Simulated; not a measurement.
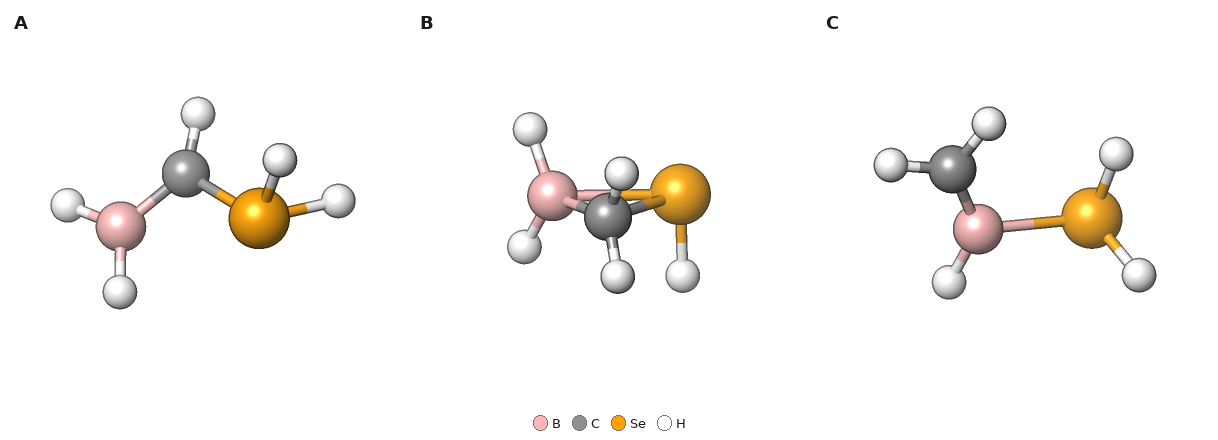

3 stationary structures of one formula. Geometries: PBE-D4/def2-SVP. Electronic energies: PBE-D4/def2-SVP, without zero-point energy. No frequency run is at hand to confirm each as a minimum. Each is one conformer, not always the lowest.

Question: Which structure is the most stable?

Answer: B is lowest (C1); C lies 124.8 kJ/mol above it (C1), A lies 192.2 kJ/mol above it (Cs).

Time and hardware: 3 timed runs behind this (inputs of 8 atoms) took 15 to 26 s of wall time each, on 2 threads of Arm Neoverse V2. The hosts were shared, so the times are rough. The program was a development build.
